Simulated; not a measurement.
## Random rock-salt alloy of NbC and TiC (64 atoms): a reference run and its variants

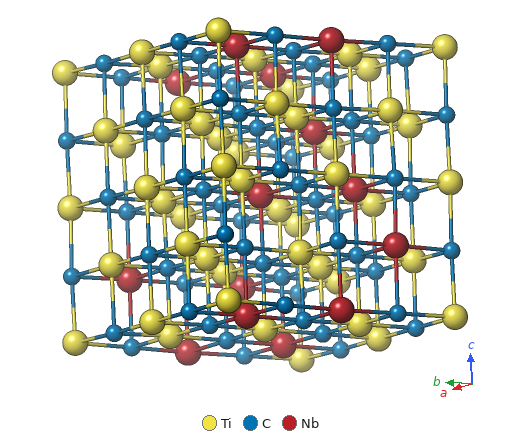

The cell (titanium yellow, carbon blue, niobium red). Some periodic images of atoms are drawn too.

The cell holds 64 atoms: 24 Ti, 32 C and 8 Nb. Its edges and angles: a = 8.727 Å, b = 8.727 Å, c = 8.727 Å, α = 90.0°, β = 90.0°, γ = 90.0°. It derives from NbC (rock-salt) and TiC, repeated 2×2×2. Rock-salt NbC, 2 x 2 x 2 conventional cells, 24 of 32 Nb sites given to Ti at random (x = 0.750), lattice by Vegard's rule (a = 4.364 Å); not relaxed, displaced by a Gaussian of 0.02 Å.

Geometry: as in the input.

Reference run: Kohn-Sham DFT, PBE, PAW (set soft_2), plane waves, cutoff 420 eV, k-mesh 2×2×2, fermi-dirac smearing of 0.05 eV.

* r.m.s. force component: 0.3827 eV/Å
* pressure: 2.705 GPa
* spacing of highest filled and lowest empty level: 0.0035 eV
* SCF cycles: 8
* time: 89 s on 4 threads of Arm Neoverse V2, shared host

**Question.** The same geometry is run again with each of these changes. How far do the results move, and how long does each run take?
- support functions medium
- functional BLYP
- dispersion D3(BJ)+ATM
- cutoff 250 eV

Each row is set against the plane-wave reference (Kohn-Sham DFT, PBE, PAW (set soft_2), plane waves; r.m.s. force component 0.383 eV/Å). Energies are set beside the reference only for runs with its functional, potentials and electron count. The program adds a Pulay correction for the finite basis to its stress, so pressure follows the cutoff otherwise than in a code without one. Times are for 4 threads of Arm Neoverse V2, shared host. The reference's time includes the DOS and grids, which some other runs skip.

```csv
run,"Δ force, r.m.s. (meV/Å)",share of r.m.s. force (%),Δ energy (meV/atom),Δ pressure (GPa),cycles,time,host memory (GiB)
reference,-,-,-,-,8,89 s,4.7
support functions medium,0.353,0.0922,-2.40,-0.0539,10,4.6 min,2.4
functional BLYP,24.4,6.37,-,8.72,9,88 s,4.7
dispersion D3(BJ)+ATM,1.11,0.291,-,-5.88,8,85 s,4.7
cutoff 250 eV,79.6,20.8,711,-3.20,9,47 s,2.6
```

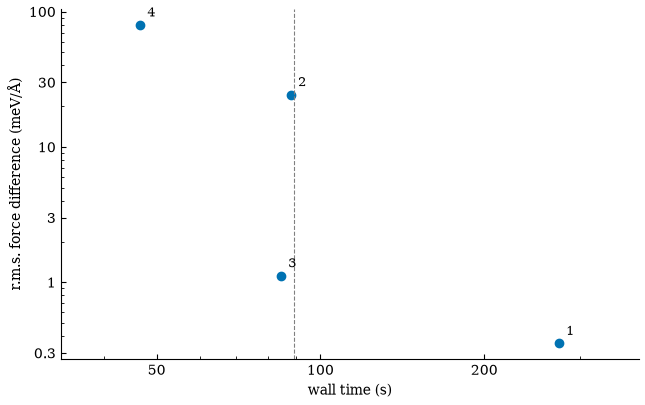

Force difference from the reference against wall time; the dashed line marks the reference's time. Points: 1 support functions medium; 2 functional BLYP; 3 dispersion D3(BJ)+ATM; 4 cutoff 250 eV.

Among the changes of functional, dispersion, potentials or spin set against this reference, functional BLYP moves the forces most, by 24 meV/Å r.m.s. (6.4 %). Among numerical settings the force difference runs from 0.35 meV/Å (support functions medium) to 80 meV/Å (cutoff 250 eV). At 64 atoms the run with support functions medium takes roughly 3.1 times the time of plane waves (whose run also made extra analyses, so the like-for-like ratio is larger), in 10 SCF cycles against 8. Differences between support functions and plane waves include what basis error the plane-wave run still has. 

[Logs are printed without paths, hosts, clocks, repeated set-up lines and the standing remarks that a program may print on its own settings, such as how far it seeks lower states.]

[Hosts, paths, dates, database ids (printed as entryN), source tags and the programs' standing remarks are cut or masked in the printed files.]
